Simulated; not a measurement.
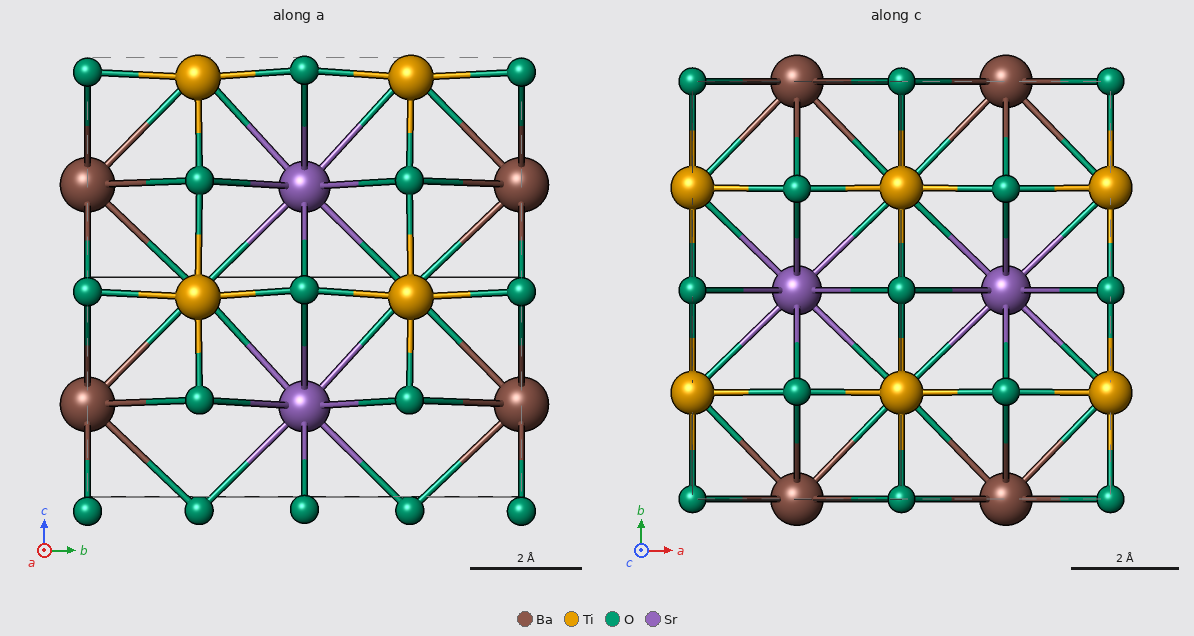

Structure drawing (ball-and-stick), viewed along the a axis and along the c axis. The drawing covers 2×1×2 cells, and the solid lines enclose one conventional unit cell.

BaSrTi$_{2}$O$_{6}$, space group Pmm2 (No. 25), a = 3.92 Å, b = 7.84 Å, c = 3.97 Å, α = 90.00°, β = 90.00°, γ = 90.00°.

Method: DFT, PBEsol, plane waves, PAW; an energy cutoff of 420 eV, a 6×4×6 grid in reciprocal space, no spin polarisation.

Is the electronic structure metallic or gapped?

A semiconductor at this level, with a gap of 1.86 eV, indirect; the smallest direct gap is 2.18 eV.

How strongly do the electrons screen (ε∞)?

ε∞ averages 6.2.

Origin of the cell: a structure type filled with these elements by a generator (whether the compound takes this form wasn't checked). Earlier steps of the study may have refined or changed the cell and positions. A calculation with the program used it as input.

Time and hardware: the PBEsol phonon run behind this took 80 s of wall time on one NVIDIA H100 GPU, with 2 threads of AMD EPYC 7R13 (Zen 3). The host was shared, so the time is rough. The program was a development build.
